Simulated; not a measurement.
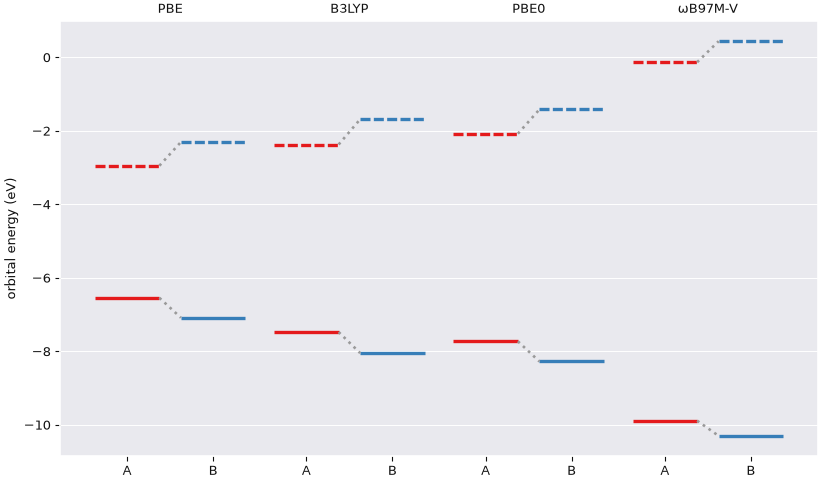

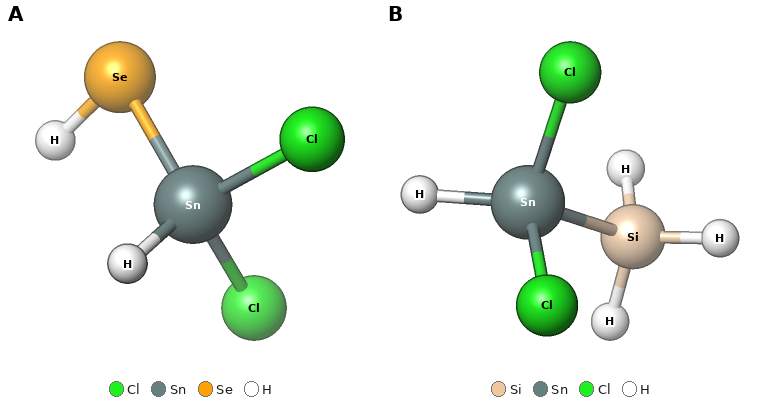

One change: A, SnH₂SeCl₂ (SMILES [Cl][SnH]([Cl])[SeH]), becomes B, SnSiH₄Cl₂ (SMILES [SiH3][SnH]([Cl])[Cl]). SeH on Sn is replaced by SiH₃. HOMO (solid) and LUMO (dashed) computed in def2-TZVPP at PBE0-D4/def2-TZVP geometries, both minima by their frequencies, gas phase. Empty levels above zero depend strongly on the basis.

### What does the change do to HOMO and LUMO?

PBE: the HOMO falls by 0.54 eV, the LUMO rises by 0.64 eV, and the separation goes from 3.59 to 4.78 eV. B3LYP: the HOMO falls by 0.57 eV, the LUMO rises by 0.69 eV, and the separation goes from 5.10 to 6.36 eV. PBE0: the HOMO falls by 0.55 eV, the LUMO rises by 0.66 eV, and the separation goes from 5.65 to 6.86 eV. ωB97M-V: the HOMO falls by 0.41 eV, the LUMO rises by 0.57 eV, and the separation goes from 9.76 to 10.74 eV.

### Do the functionals agree on the effect?

They agree on the direction for both levels; the HOMO shift lies between −0.57 and −0.41 eV and the LUMO shift between 0.57 and 0.69 eV, while the separations themselves differ by up to 6.2 eV between functionals.

Known limits of this run: core potentials past krypton; spin-orbit coupling is left out, and with Sn it can shift these values.
